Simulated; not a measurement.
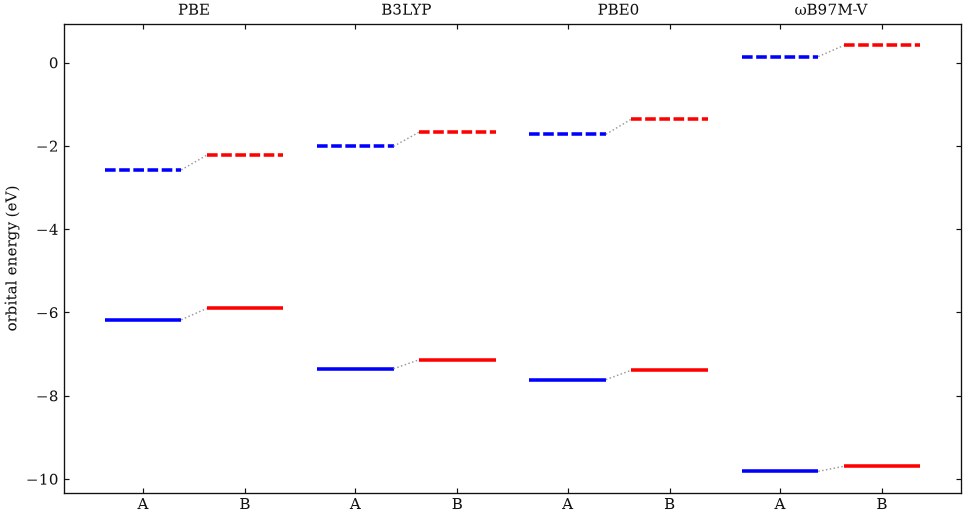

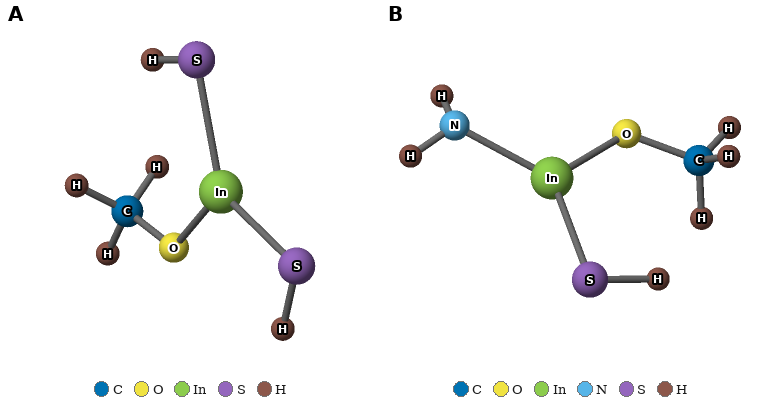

One change: A, CH₅InOS₂ (SMILES C[O][In]([SH])[SH]), becomes B, CH₆InNOS (SMILES C[O][In]([NH2])[SH]). SH on In is replaced by NH₂. HOMO (solid) and LUMO (dashed) computed in def2-TZVPP at PBE0-D4/def2-TZVP geometries, both minima by their frequencies, gas phase. Empty levels above zero depend strongly on the basis.

### What does the change do to HOMO and LUMO?

PBE: the HOMO rises by 0.27 eV, the LUMO rises by 0.35 eV, and the separation goes from 3.60 to 3.68 eV. B3LYP: the HOMO rises by 0.21 eV, the LUMO rises by 0.34 eV, and the separation goes from 5.34 to 5.47 eV. PBE0: the HOMO rises by 0.23 eV, the LUMO rises by 0.36 eV, and the separation goes from 5.89 to 6.03 eV. ωB97M-V: the HOMO rises by 0.12 eV, the LUMO rises by 0.27 eV, and the separation goes from 9.96 to 10.11 eV.

### Do the functionals agree on the effect?

They agree on the direction for both levels; the HOMO shift lies between 0.12 and 0.27 eV and the LUMO shift between 0.27 and 0.36 eV, while the separations themselves differ by up to 6.4 eV between functionals.

Note: core potentials past krypton; spin-orbit coupling is left out, and with In it can shift these values; one conformer of each flexible molecule.
